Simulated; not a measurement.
# Work function of Rh(110) under Na

PBE in the unnamed code; the work function is that of the covered face.

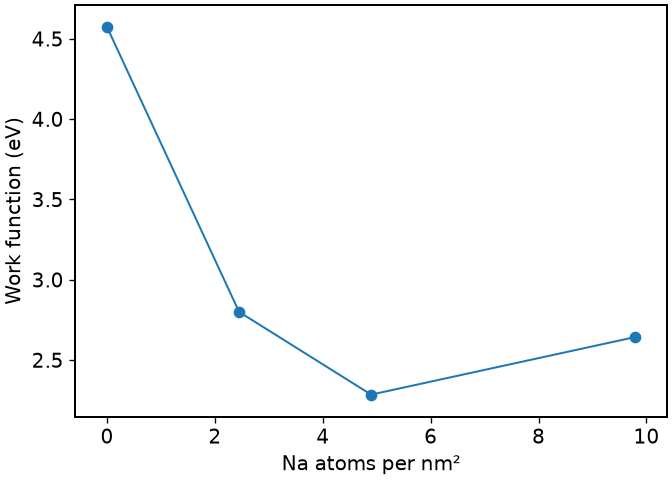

The clean face has 4.57 eV. With Na the work function falls to 2.29 eV at 4.9 per nm², and then rises again to 2.64 eV. The change per atom is largest for the thinnest layers; as the atoms come closer their dipoles weaken each other. Na was placed in hollows in every run. Whether layers this dense form on the real surface, or with other sites, isn't tested.

```
Na per nm²  work function (eV)
      0.00                4.57
      2.45                2.80
      4.90                2.29
      9.79                2.64
```

Unless a measurement is named, the values are calculated.

Wall times in the study that this comes from, which may hold more runs than are used here (unnamed code, PBE, cutoff 420 eV), all on 8 threads of Arm Neoverse N1, shared host:

| run | formula | atoms | k-mesh | wall time |
| --- | --- | --- | --- | --- |
| relaxation of atoms | Rh | 5 | 8×11×1 | 57 s |
| relaxation of atoms and DOS | NaRh20 | 21 | 4×6×1 | 9.6 min |
| relaxation of atoms and DOS | NaRh10 | 22 | 4×6×1 | 7.9 min |
| relaxation of atoms | NaRh5 | 6 | 8×11×1 | 68 s |
